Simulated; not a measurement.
## Electronic structure of C4HF in real space

Input

```
basis:
  gaussian:
    orbitals: def2-TZVPD
crystal:
  periodic: [false, false, false]
  atoms:
    - {symbol: C, position_ang: [0.000000, 0.000000, -1.932277]}
    - {symbol: C, position_ang: [0.000000, 0.000000, 0.655869]}
    - {symbol: C, position_ang: [0.000000, 0.000000, 1.866040]}
    - {symbol: C, position_ang: [0.000000, 0.000000, -0.716699]}
    - {symbol: F, position_ang: [0.000000, 0.000000, 3.133703]}
    - {symbol: H, position_ang: [0.000000, 0.000000, -3.006637]}
hamiltonian:
  xc: {name: PBE0}
output: {forces: true, orbitals: {seedname: orbitals}}
```

Run with:

```sh
dft run input.yaml --threads 2 --pin off --max-ram 4350MiB --events-out events.jsonl --progress --plain --runs-dir runs
```

Geometry: PBE0-D3(BJ)/def2-SVP.

These are results of an electronic-structure code, isolated molecule in a Gaussian basis; Kohn-Sham density functional theory, functional PBE0, not measurements.

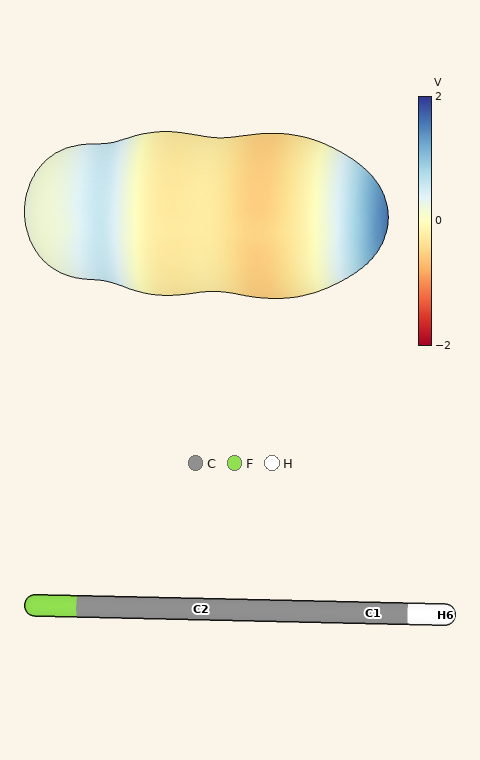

Figure 1. The molecular electrostatic potential painted on the density surface at 0.001 e/bohr³, seen at a tilt; red is negative and blue positive. The bare structure is drawn below in the same view.

Describe the electrostatic potential map.

Answer. The most negative region (about −0.6 V, or −14 kcal/mol for a unit charge) lies over C1 and C4, the most positive (about +1.5 V, or +35 kcal/mol for a unit charge) over H6.

How polar is the molecule by this calculation?

Answer. Its dipole moment is 0.26 D.

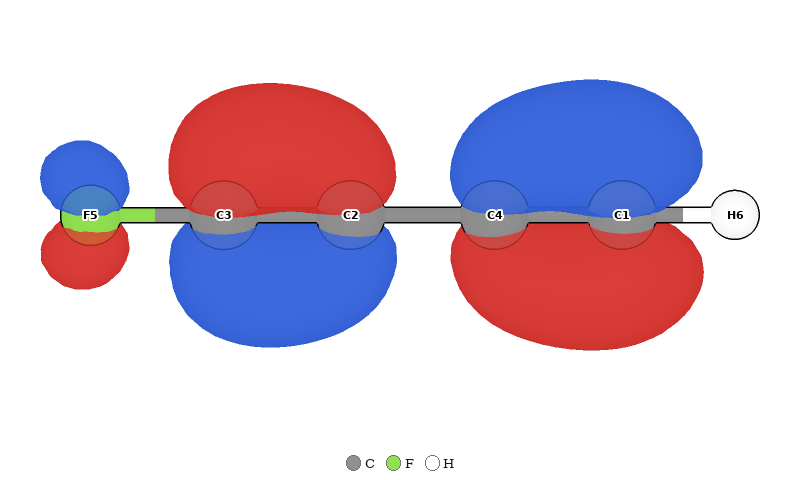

Figure 2. The HOMO at ±0.15 Å⁻³ᐟ² (red and blue are the two phases), seen from one side.

What is the character of this orbital?

Answer. By Hirshfeld shares it lies mainly on C1 (about 30 %), C3 (about 25 %), C2 (about 20 %), C4 (about 20 %) and F5 (about 5 %). It is one of a degenerate set, so its orientation is arbitrary. Its energy is −7.57 eV.

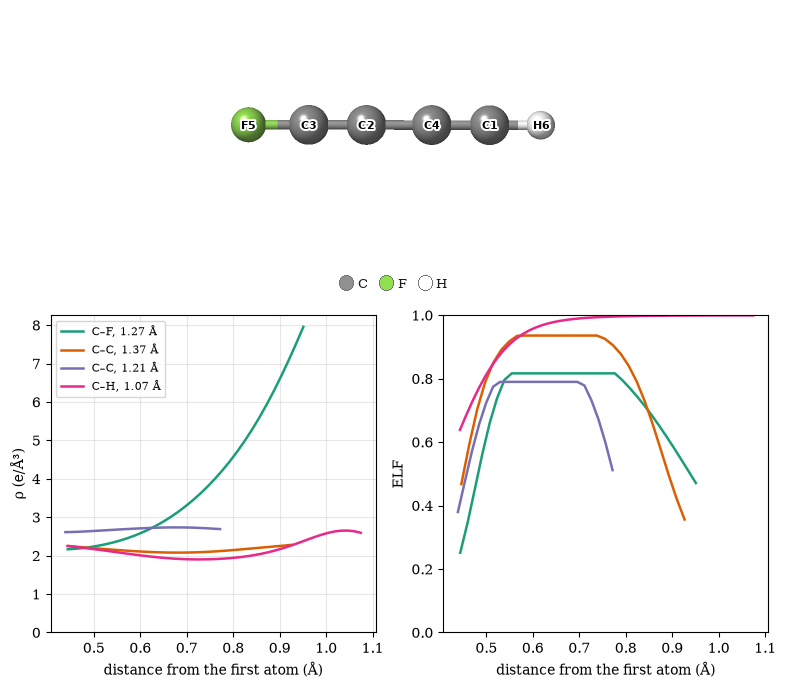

Figure 3. Total electron density and ELF along straight lines between neighbouring atoms. The curves leave out the atomic cores. The structure is drawn too.

What can be read from the curves?

Answer. C–F (1.27 Å): ρ is about 2.8 e/Å³ halfway; the ELF peaks at about 0.80 between the atoms (a polar covalent bond).
C–C (1.37 Å): the density is about 2.1 e/Å³ at the midpoint; the ELF peaks at about 0.95 between the atoms; localised, covalent bonding.
C–C (1.21 Å): ρ is about 2.7 e/Å³ halfway; the ELF peaks at about 0.80 between the atoms; a multiple bond.
C–H (1.07 Å): ρ is about 2.1 e/Å³ halfway; the ELF climbs to about 1 towards the hydrogen, as it does in any bond to H: an ordinary covalent bond to hydrogen.

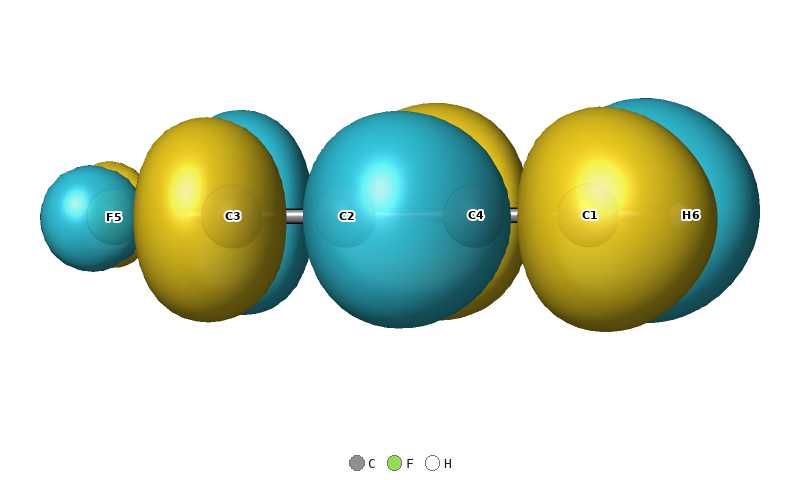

Figure 4. The LUMO at ±0.08 Å⁻³ᐟ² (yellow and cyan are the two phases), seen from one side.

What is the character of this orbital?

Answer. By Hirshfeld shares it lies mainly on C1 (about 30 %), C3 (about 20 %), C4 (about 20 %), C2 (about 15 %) and H6 (about 5 %). It is one of a degenerate set, so its orientation is arbitrary. Its energy is −0.62 eV.

Run time: the run behind this (6 atoms in its input) needed 4.2 s on 2 threads of Intel Xeon at 2.7 GHz. The host was shared, so the time is rough. The program was a development build.
